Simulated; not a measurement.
# Photoemission of Si(111) with OH on 25 % of the top atoms and H on the rest, part 2 of 3

What would XPS and angle-resolved spectra of Si(111) with OH on 25 % of the top atoms and H on the rest look like?

DFT, PBE, plane-wave PAW, scalar-relativistic; PAW set soft_1.

So far: The starting structure; Relaxation.

### Step 3. Bands by layer

This is the main run. States are solved along the surface zone's path and weighed by where they lie along the normal, since photoemission sees the top layers. The cell holds 4 small cells, so the bands are unfolded.

The input, input.yaml:

```yaml
crystal:
  lattice:
    - [7.6791796437, 0.0, 0.0]
    - [3.8395898218, 6.6503646517, 0.0]
    - [0.0, 0.0, 24.6337769138]
  atoms:
    - { symbol: H, position: [0.0618780063, 0.0458636112, 0.7195419571] }
    - { symbol: O, position: [-0.0076557484, -0.0104479256, 0.6997293297] }
    - { symbol: H, position: [0.4972512867, 0.0001732637, 0.6917466766] }
    - { symbol: H, position: [0.0007656549, 0.4968581185, 0.6917961457] }
    - { symbol: H, position: [0.5005312605, 0.5001127913, 0.691733165] }
    - { symbol: Si, position: [-0.0001128974, -0.0015870533, 0.6316278413] }
    - { symbol: Si, position: [0.4992219432, -0.0003786681, 0.6306394127] }
    - { symbol: Si, position: [0.0001579046, 0.4986199652, 0.6307025049] }
    - { symbol: Si, position: [0.5005492192, 0.4996298753, 0.6306981061] }
    - { symbol: Si, position: [0.8337894378, 0.331717282, 0.5992771802] }
    - { symbol: Si, position: [0.3335658862, 0.3331152103, 0.5994497405] }
    - { symbol: Si, position: [0.8332173211, 0.8325306465, 0.5998501871] }
    - { symbol: Si, position: [0.3328463034, 0.832758116, 0.5991555391] }
    - { symbol: Si, position: [0.8337631286, 0.3328507925, 0.5033844107] }
    - { symbol: Si, position: [0.3335404912, 0.3331798502, 0.5035761854] }
    - { symbol: Si, position: [0.8337696393, 0.8334647693, 0.5037351999] }
    - { symbol: Si, position: [0.3333328021, 0.8333457485, 0.5032946492] }
    - { symbol: Si, position: [0.1669289633, 0.1666392985, 0.4710113588] }
    - { symbol: Si, position: [0.6667788591, 0.1665543364, 0.4710816602] }
    - { symbol: Si, position: [0.1668457195, 0.666449338, 0.4710791939] }
    - { symbol: Si, position: [0.6670987401, 0.6665977744, 0.4711072947] }
    - { symbol: Si, position: [0.166666667, 0.166666667, 0.375247085] }
    - { symbol: Si, position: [0.666666667, 0.166666667, 0.375247085] }
    - { symbol: Si, position: [0.166666667, 0.666666667, 0.375247085] }
    - { symbol: Si, position: [0.666666667, 0.666666667, 0.375247085] }
    - { symbol: Si, position: [0.0, 0.0, 0.343430893] }
    - { symbol: Si, position: [0.5, 0.0, 0.343430893] }
    - { symbol: Si, position: [0.0, 0.5, 0.343430893] }
    - { symbol: Si, position: [0.5, 0.5, 0.343430893] }
    - { symbol: H, position: [0.0, 0.0, 0.284162677] }
    - { symbol: H, position: [0.5, 0.0, 0.284162677] }
    - { symbol: H, position: [0.0, 0.5, 0.284162677] }
    - { symbol: H, position: [0.5, 0.5, 0.284162677] }
kpoints:
  mp_grid: { grid: [3, 3, 1] }
scf:
  occupations: { method: fermi_dirac, width: 0.02 }
  n_extra_bands: 36
hamiltonian:
  xc: pbe
  pseudopotentials: { kind: paw, paw: { folder: soft_1 } }
output:
  forces: true
  write_potential: true
  volumetric_format: []
  dos:
    projected:
      site_lists:
        adsorbate: [1, 0, 2, 3, 4]
        layer_1: [5, 6, 7, 8]
        layer_2: [9, 10, 11, 12]
        layer_3: [13, 14, 15, 16]
        middle: [17, 18, 19, 20]
        other_layers: [21, 22, 23, 24, 25, 26, 27, 28, 29, 30, 31, 32]
    de: 0.05
    e_range: [-30, 12]
    method: { smearing: { sigma: 0.12, scheme: gaussian } }
  eigenstates:
    kpoints:
      - [0.33333333, -0.33333333, 0.0]
      - [0.25, -0.375, 0.0]
      - [0.16666667, -0.41666667, 0.0]
      - [0.08333333, -0.45833333, 0.0]
      - [0.0, 0.5, 0.0]
      - [-0.08333333, 0.45833333, 0.0]
      # [... 29 more points ...]
      - [0.25, 0.5, 0.0]
      - [0.29166667, -0.41666667, 0.0]
    e_range: [-8.0, 6.0]
    unfold:
      supercell_matrix: [[2, 0, 0], [0, 2, 0], [0, 0, 1]]
      layers:
        axis: 3
        edges: [0.121784, 0.386177, 0.398047, 0.605657, 0.615737, 0.881918]
efield:
  axis: 3
  dipole_correction: true
```

Run with:

```sh
> dft run input.yaml --threads 4 --pin off --max-ram 11264MiB --backend cpu --events-out ev --progress --plain --runs-dir out
```

Numbers of over 12 decimals in the logs are rounded to 6 here.

The program printed:

```text
[...]
Crystal: 33 atoms, lattice volume = 1258.031 Å³
Basis set: ecut = 420 eV, 24545 PW (Γ), exchange–correlation on 108×108×360 points (8 copies of the dense FFT grid, shifted against one another)
Bands: 91, of which v1, the nominal top of the filled ones, is band 55 counted from 1 (54 counted from 0)
Symmetry: 1 space group operations
[...]
k-points: 5 of 9 (time reversal used)
[...]
SCF iter   1: F=—  HF=-15959.519423 eV  |F-HF|=—  |Δ(HF+E_count)|=         —  Δρ=4.29e-2  dr2=2.13e1  ethr=3.10e-3  p=0.000 e·Å  D=4.12e-8 V/Å  ΔV_dip=-0.00 eV  dr2_dipole=2.07e-3  V_vac-E_F(+/−)=6.28/6.28 eV  ⟨swp⟩=8.8  Hψ=2808  notcnv=0  defer=70
[...]
SCF iter  11: F=-15953.429844 eV  HF=-15953.429844 eV  |F-HF|=9.92e-9  |Δ(HF+E_count)|=   2.07e-7  Δρ=8.60e-7  dr2=1.59e-8  ethr=9.09e-11  p=0.008 e·Å  D=1.14e-3 V/Å  ΔV_dip=-0.03 eV  dr2_dipole=4.10e-12  V_vac-E_F(+/−)=4.08/4.11 eV  ⟨swp⟩=26.8  Hψ=5274  notcnv=0
SCF 1 converged in 11 iterations: F = -15953.429844 eV  dr2 = 1.59e-8
[...]
NSCF: frozen V_eff on 37 k-points
efield: sawtooth ramp at fractional position 0.9519 (kept from the solve that this one continues, or follows in the run), width 0.1000; the density the first Hamiltonian is built on has a dipole p = 0.008 e·Å; the dipole correction subtracts the counter field D = 1.14e-3 V/Å, which shifts the + side's vacuum level by -0.03 eV against the − side's; the planar-averaged density in the ramp window peaks in size at 2.3e-6 e/Å³
[...]
SCF converged after 11 iterations
Free energy (F): -15953.429844 eV
[...]
Internal energy: -15953.429844 eV  (E = F + TS)
E sigma→0 (E₀):  -15953.429844 eV
Fermi energy:    0.188072 eV
Dipole field:    D = 0.001136 V/Å  (p = 0.007901 e·Å, saw-weighted, corrected)
Work function:   Φ+ = 4.0840 eV   Φ− = 4.1120 eV
[...]
--- Forces (eV/Å), atoms counted from 1 ---
  atom   1  H     -0.01210502    -0.00162877    -0.02049873
  atom   2  O     -0.00135174     0.00026389     0.02444280
  atom   3  H     -0.00118056     0.00001156     0.00207050
  atom   4  H     -0.00012082    -0.00031723     0.00220658
  atom   5  H      0.00037018     0.00046680     0.00118876
  atom   6  Si     0.01444219     0.00747198     0.00096338
  atom   7  Si    -0.00039442    -0.00109152    -0.00251959
  atom   8  Si    -0.00030950     0.00033249    -0.00329577
  atom   9  Si     0.00087997     0.00126441    -0.00308516
  atom  10  Si    -0.00013307    -0.00474016    -0.00012902
  atom  11  Si     0.00103794     0.00037317     0.00060981
  atom  12  Si    -0.00504073    -0.00228696    -0.00031069
  atom  13  Si    -0.00472419     0.00279797    -0.00140675
  atom  14  Si     0.00104673     0.00090760     0.00141575
  atom  15  Si    -0.00073344     0.00057816     0.00069581
  atom  16  Si     0.00098009     0.00005990     0.00160457
  atom  17  Si     0.00076289     0.00000599     0.00262309
  atom  18  Si    -0.00023562    -0.00025313     0.00116387
  atom  19  Si     0.00003250    -0.00034716     0.00083403
  atom  20  Si    -0.00000340     0.00032239     0.00015754
  atom  21  Si    -0.00038288     0.00011206    -0.00080555
  atom  22  Si     0.00354589     0.00113585    -0.08698942
  atom  23  Si    -0.00144230    -0.00946007    -0.07454275
  atom  24  Si    -0.00852906     0.00030387    -0.07507541
  atom  25  Si     0.01346181     0.00341543    -0.07030184
  atom  26  Si     0.00046512     0.00072094     0.85027426
  atom  27  Si    -0.00088985    -0.00212833     0.84383245
  atom  28  Si    -0.00312214     0.00149217     0.84200363
  atom  29  Si     0.00151727     0.00142881     0.85584367
  atom  30  H      0.00028116    -0.00034910    -0.77298970
  atom  31  H      0.00020529     0.00011336    -0.77378044
  atom  32  H      0.00097488    -0.00091552    -0.77399066
  atom  33  H      0.00069377    -0.00006182    -0.77222160
  max |Σ_I F_I| component: 1.26e-5 eV/Å
--- Band table (eV; the first three rows and the last of 5) ---
  k-point 0: bands = [... 51 lower, -0.8066, -0.7796, -0.3693, -0.3513, 0.7345, 0.7481, 0.7487, 1.1835, ... 32 higher]
  k-point 1: bands = [... 51 lower, -1.6299, -1.4017, -1.2888, -0.7629, 0.8766, 1.4569, 1.5755, 1.6816, ... 32 higher]
  k-point 2: bands = [... 51 lower, -1.6339, -1.4004, -1.2837, -0.7607, 0.8782, 1.4575, 1.5733, 1.6818, ... 32 higher]
  k-point 4: bands = [... 51 lower, -2.0291, -1.6626, -1.5276, -1.5019, 1.7848, 2.1366, 2.1935, 2.2127, ... 32 higher]
```

It took 2.3 min on 4 threads of Intel Xeon 6975P-C (Granite Rapids), shared host; peak memory 4.5 GiB; 9.1 min of CPU time.

This step gave:

```
Fermi energy                                   : 0.1881 eV
zero of energy                                 : valence-band maximum
share of occupied states in no projected shell : 0.0119 of the occupied states in the window
```

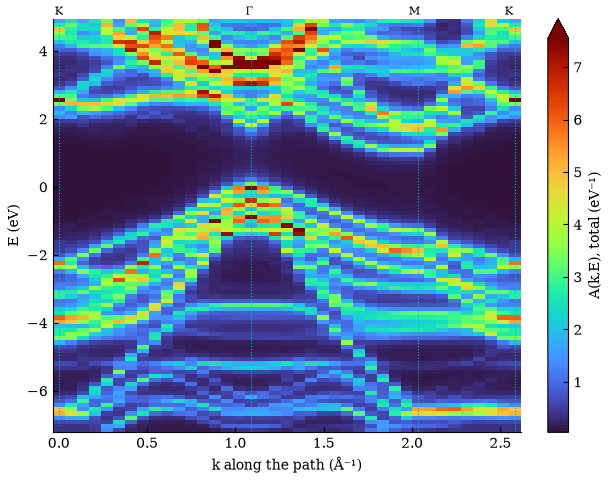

A(k,E), total over k along the path and E. Zero: valence-band maximum.

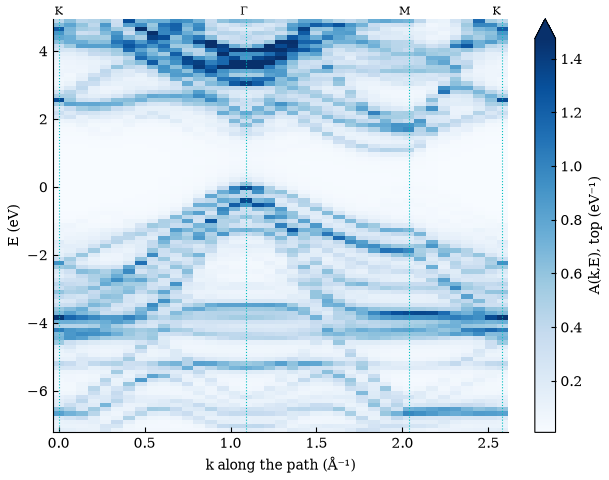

A(k,E), top over k along the path and E. Zero: valence-band maximum.

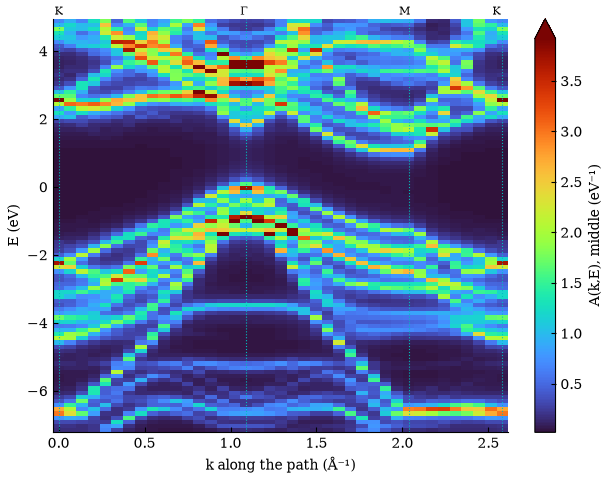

A(k,E), middle over k along the path and E. Zero: valence-band maximum.

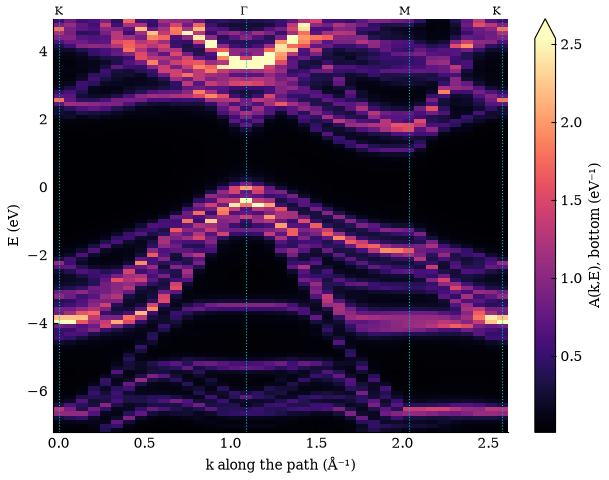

A(k,E), bottom over k along the path and E. Zero: valence-band maximum.

Peaks of A(k,E) at the labelled points: for each region the eleven nearest the zero at most, each over 6 % of that point's highest, less those above the energy where the solved bands run out; weight and spread sum the levels within three half widths or 0.3 eV, so near peaks share levels. Peaks of the spectral function, the first 40 of 130 rows:

| point | weight on | E (eV) | A (1/eV) | weight near the peak | rms spread of levels (eV) |
| --- | --- | --- | --- | --- | --- |
| K | total | -4.42 | 3.926 | 1.519 | 0.112 |
| K | total | -4.24 | 2.784 | 2.458 | 0.233 |
| K | total | -3.88 | 6.212 | 2.395 | 0.111 |
| K | total | -3.6 | 2.174 | 1.513 | 0.114 |
| K | total | -3.18 | 3.598 | 1.002 | 0.047 |
| K | total | -2.82 | 1.237 | 0.466 | 0.13 |
| K | total | -2.28 | 6.14 | 1.876 | 0.048 |
| K | total | -1.68 | 0.576 | 0.116 | 0.091 |
| K | total | 2.14 | 2.33 | 0.492 | 0 |
| K | total | 2.54 | 7.91 | 2.465 | 0.081 |
| K | total | 4.46 | 3.832 | 2.396 | 0.15 |
| K | top | -4.22 | 1.079 | 0.385 | 0.143 |
| K | top | -3.84 | 1.442 | 0.494 | 0.108 |
| K | top | -3.6 | 0.568 | 0.458 | 0.115 |
| K | top | -3.08 | 0.605 | 0.269 | 0.148 |
| K | top | -2.82 | 0.471 | 0.199 | 0.13 |
| K | top | -2.24 | 0.92 | 0.29 | 0.062 |
| K | top | -1.68 | 0.231 | 0.058 | 0.091 |
| K | top | -1.3 | 0.088 | 0.025 | 0.078 |
| K | top | 2.14 | 0.403 | 0.086 | 0 |
| K | top | 2.56 | 1.309 | 0.397 | 0.075 |
| K | top | 3.34 | 0.104 | 0.023 | 0.124 |
| K | middle | -6.62 | 4.334 | 1.122 | 0.013 |
| K | middle | -4.42 | 2.399 | 0.81 | 0.093 |
| K | middle | -3.84 | 1.723 | 0.608 | 0.103 |
| K | middle | -3.18 | 1.595 | 0.444 | 0.046 |
| K | middle | -2.82 | 0.504 | 0.183 | 0.129 |
| K | middle | -2.26 | 3.848 | 1.186 | 0.048 |
| K | middle | 2.14 | 1.581 | 0.344 | 0 |
| K | middle | 2.54 | 4.492 | 1.404 | 0.08 |
| K | middle | 4.46 | 1.432 | 0.855 | 0.145 |
| K | middle | 4.64 | 1.794 | 0.869 | 0.136 |
| K | bottom | -6.6 | 1.818 | 0.456 | 0.003 |
| K | bottom | -4.42 | 0.647 | 0.182 | 0.091 |
| K | bottom | -3.94 | 3.243 | 0.995 | 0.072 |
| K | bottom | -3.6 | 0.869 | 0.464 | 0.131 |
| K | bottom | -3.18 | 1.305 | 0.331 | 0.035 |
| K | bottom | -2.28 | 1.226 | 0.339 | 0.037 |
| K | bottom | 2.14 | 0.299 | 0.054 | 0 |
| K | bottom | 2.54 | 1.781 | 0.558 | 0.084 |

The DOS has structure finer than the step of the table below, so its rows give means over 2 eV, whole bins alone (the curve runs from -22.4 to 4.61 eV). Peaks (eV: height): total -6.6: 26.1, -2.9: 25.2, 3.5: 26.6, 4.2: 43.5; Si 3p -2.9: 21.3, -2.3: 21.9, -1.7: 22.4, 4.2: 22.4; Si 3s -9.8: 7.86, -9.5: 8.18, -9.0: 9.36, -6.6: 11.3; H 1s -4.0: 3.22, -3.6: 3.06, -2.8: 1.99, 3.4: 1.83; O 2p -9.2: 1.17, -8.5: 1.14, -4.3: 2.85, -3.8: 2.58.

Table of DOS by E, zero at the valence-band maximum; means over each step; values in states/eV/cell:

| E (eV) | total | Si 3p | Si 3s | H 1s | O 2p | O 2s |
| --- | --- | --- | --- | --- | --- | --- |
| -20 | 1.000 | 0.0664 | 0.0446 | 0.132 | 0.0245 | 0.723 |
| -18 | 0 | 0 | 0 | 0 | 0 | 0 |
| -16 | 0 | 0 | 0 | 0 | 0 | 0 |
| -14 | 0 | 0 | 0 | 0 | 0 | 0 |
| -12 | 0.807 | 0.0999 | 0.679 | 0.0159 | 0.00371 | 3.0e-4 |
| -10 | 7.88 | 1.80 | 5.41 | 0.316 | 0.295 | 0.00214 |
| -8 | 6.10 | 1.76 | 3.42 | 0.500 | 0.350 | 0.0186 |
| -6 | 8.44 | 3.89 | 3.24 | 0.855 | 0.302 | 0.0469 |
| -4 | 11.9 | 8.25 | 0.950 | 1.36 | 1.18 | 0.0234 |
| -2 | 16.8 | 14.9 | 0.611 | 0.712 | 0.351 | 0.00854 |
| 0 | 2.13 | 2.03 | 0.0209 | 0.00448 | 0.0217 | 6.8e-4 |
| 2 | 11.3 | 6.26 | 2.60 | 0.405 | 0.0503 | 0.0392 |

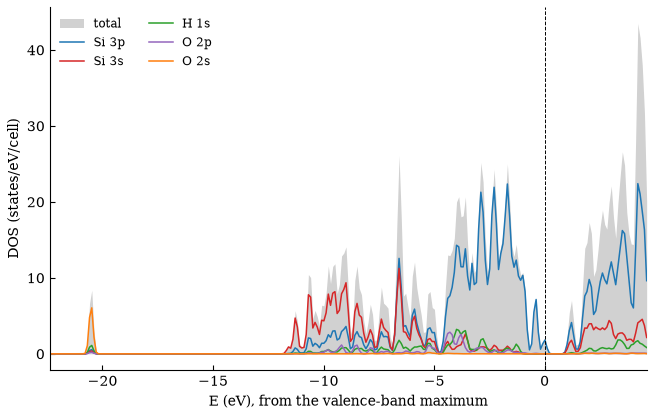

DOS against E.

Sums over each group's atoms; a table of it gives point samples, which can step over narrow peaks. DOS of the group against E, zero at the valence-band maximum; 7 of 14 lines; values in states/eV:

| E (eV) | other layers: Si 3p | layer 2: Si 3p | middle: Si 3p | layer 3: Si 3p | layer 1: Si 3p | other layers: Si 3s | adsorbate: O 2p |
| --- | --- | --- | --- | --- | --- | --- | --- |
| -12 | 1.7e-5 | 6.9e-6 | 0 | 0 | 1.2e-5 | 2.0e-4 | 3.2e-6 |
| -10 | 0.505 | 0.299 | 0.199 | 0.198 | 0.209 | 1.85 | 0.271 |
| -8 | 0.596 | 0.0950 | 0.0449 | 0.303 | 0.291 | 1.21 | 0.382 |
| -6 | 1.22 | 0.463 | 1.08 | 1.05 | 0.729 | 1.10 | 0.176 |
| -4 | 6.89 | 1.69 | 0.963 | 0.940 | 2.27 | 0.174 | 1.76 |
| -2 | 4.75 | 2.46 | 2.44 | 2.46 | 1.82 | 0.205 | 0.193 |
| 0 | 0.332 | 0.155 | 0.235 | 0.224 | 0.235 | 5.2e-5 | 0.00720 |
| 2 | 2.71 | 1.38 | 1.64 | 1.60 | 1.50 | 1.18 | 0.0892 |
| 4 | 3.04 | 1.56 | 1.76 | 1.54 | 1.43 | 0.774 | 0.0829 |

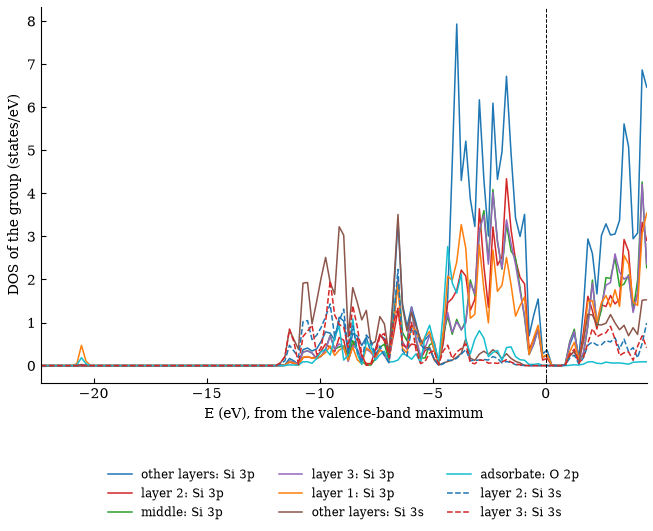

DOS of the group, plotted against E.

This run's widths, added to any smearing of the DOS itself: Gaussian 0.2 eV, Lorentzian 0.05 eV plus 0.05 an eV of depth. Table of intensity by binding energy, zero at the valence-band maximum; values in % of the maximum within 13 eV:

| binding energy (eV) | 21.2 eV | 100 eV | 900 eV | 1486.7 eV | 9251.7 eV |
| --- | --- | --- | --- | --- | --- |
| 0.0 | 2.78 | 6.55 | 7.14 | 5.02 | 1.55 |
| 2.5 | 36.0 | 59.6 | 65.7 | 48.2 | 19.9 |
| 5.0 | 34.4 | 38.5 | 38.1 | 33.4 | 26.3 |
| 7.5 | 21.2 | 27.6 | 52.5 | 51.0 | 48.4 |
| 10.0 | 17.6 | 30.3 | 76.5 | 77.0 | 77.5 |
| 12.5 | - | 1.91 | 4.93 | 4.94 | 4.91 |
| 15.0 | - | 0.753 | 1.48 | 1.39 | 1.23 |
| 17.5 | - | 1.12 | 1.74 | 1.50 | 1.02 |
| 20.0 | - | 15.1 | 21.3 | 17.3 | 9.30 |

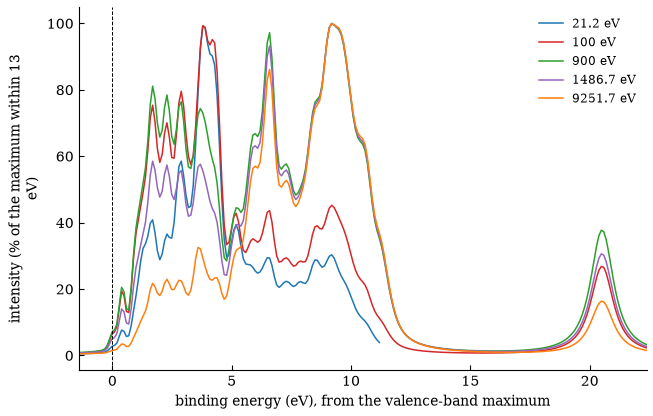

Intensity, plotted against binding energy.

Maxima picked by a test of local sharpness, so broad peaks and shoulders can be missing; peaks within 0.45 eV of a curve's cut are left out. Valence peaks, by row, the first 40 of 57 rows:

| photon energy (eV) | binding energy (eV) | height (% of the maximum within 13 eV) | main shell | its share (%) |
| --- | --- | --- | --- | --- |
| 21.2 | 9.161 | 30.37 | O 2p | 49.53 |
| 21.2 | 8.511 | 28.94 | O 2p | 51.56 |
| 21.2 | 7.861 | 22.28 | O 2p | 52.14 |
| 21.2 | 7.311 | 22.34 | H 1s | 39.77 |
| 21.2 | 6.561 | 29.66 | H 1s | 44.94 |
| 21.2 | 5.161 | 39.38 | O 2p | 55.24 |
| 21.2 | 3.811 | 100 | O 2p | 51.81 |
| 21.2 | 2.861 | 59.04 | O 2p | 37.31 |
| 21.2 | 2.311 | 36.59 | Si 3p | 46.71 |
| 21.2 | 1.661 | 41.25 | Si 3p | 44.05 |
| 21.2 | 0.4106 | 7.877 | Si 3p | 69.24 |
| 100 | 20.51 | 26.93 | O 2s | 92.02 |
| 100 | 9.211 | 45.24 | Si 3s | 46.88 |
| 100 | 8.561 | 39.18 | Si 3s | 40.78 |
| 100 | 7.861 | 28.45 | O 2p | 42.29 |
| 100 | 7.261 | 29.42 | Si 3s | 38.73 |
| 100 | 6.561 | 43.99 | Si 3p | 41.65 |
| 100 | 5.911 | 35.14 | Si 3p | 38 |
| 100 | 5.161 | 42.98 | O 2p | 52.4 |
| 100 | 4.211 | 95.53 | O 2p | 63.29 |
| 100 | 3.811 | 100 | O 2p | 53.65 |
| 100 | 2.861 | 79.77 | Si 3p | 64.69 |
| 100 | 2.261 | 70.27 | Si 3p | 77.26 |
| 100 | 1.661 | 75.62 | Si 3p | 76.97 |
| 100 | 0.4106 | 19.96 | Si 3p | 88.8 |
| 900 | 20.51 | 37.86 | O 2s | 95.38 |
| 900 | 9.211 | 100 | Si 3s | 88.71 |
| 900 | 7.261 | 57.75 | Si 3s | 80.17 |
| 900 | 6.561 | 97.8 | Si 3s | 76.1 |
| 900 | 5.961 | 67.03 | Si 3s | 72.91 |
| 900 | 5.211 | 44.73 | Si 3s | 58.59 |
| 900 | 3.661 | 74.37 | Si 3p | 58.39 |
| 900 | 2.861 | 77.04 | Si 3p | 77.54 |
| 900 | 2.261 | 78.54 | Si 3p | 80.52 |
| 900 | 1.711 | 81.24 | Si 3p | 82.77 |
| 900 | 0.4106 | 21.18 | Si 3p | 94.37 |
| 1487 | 20.51 | 30.71 | O 2s | 95.01 |
| 1487 | 9.211 | 100 | Si 3s | 92.78 |
| 1487 | 7.261 | 55.89 | Si 3s | 86.36 |
| 1487 | 6.561 | 93.69 | Si 3s | 83.23 |

From the valence-band maximum. Planar mean, electrostatic potential against z:

| z (Å) | planar mean, electrostatic potential (eV) |
| --- | --- |
| 0 | 4.64 |
| 2 | 4.65 |
| 4 | 4.65 |
| 6 | 4.51 |
| 8 | -3.70 |
| 10 | -0.0783 |
| 12 | -10.0 |
| 14 | -0.00632 |
| 16 | -3.84 |
| 18 | 4.11 |
| 20 | 4.62 |
| 22 | 4.62 |
| 24 | 4.63 |

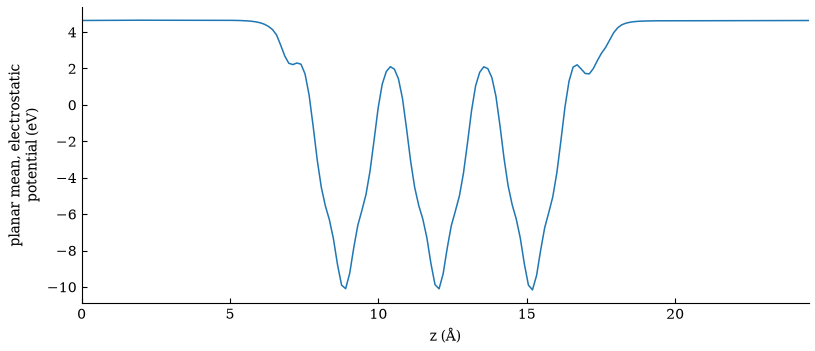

Planar mean, electrostatic potential against z.

(Continued in part 3 of 3.)

[Logs are printed without paths, hosts, clocks, repeated set-up lines and the standing remarks that a program may print on its own settings, such as how far it seeks lower states.]

[Hosts, paths, dates, database ids (printed as entryN), source tags and the programs' standing remarks are cut or masked in the printed files.]

[Maps of the electrostatic potential energy from the program leave out the sawtooth potential of an applied field or a dipole correction, so their vacuum need not be flat; work functions include it.]
